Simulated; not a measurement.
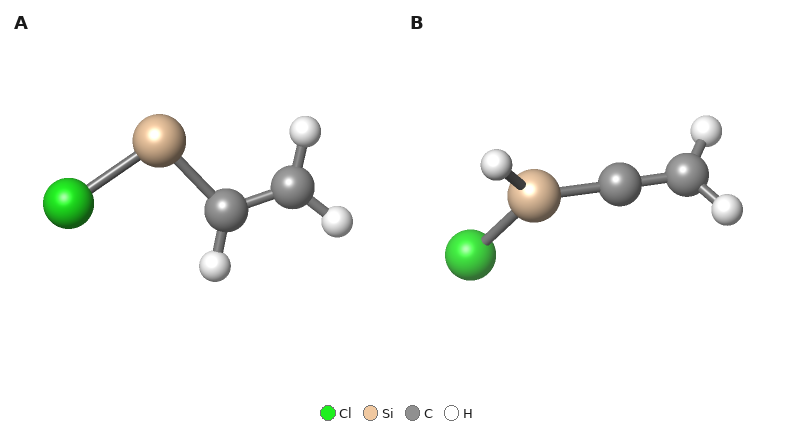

2 stationary structures of one formula. Geometries: PBE0-D4/def2-TZVP. Electronic energies: PBE0-D4/def2-TZVPP, without zero-point energy. No frequency run is at hand to confirm each as a minimum. Each is one conformer, not always the lowest.

Rank them by energy, lowest first.

A is lowest (Cs); B lies 90.1 kJ/mol above it (Cs).

Of two timed runs behind this (PBE0-D4/def2-TZVPP), the shorter took 1.1 s of wall time and the longer 2.3 s, on 2 threads of AMD EPYC 7B13 or AMD EPYC 9R45. Shared hosts; development build.
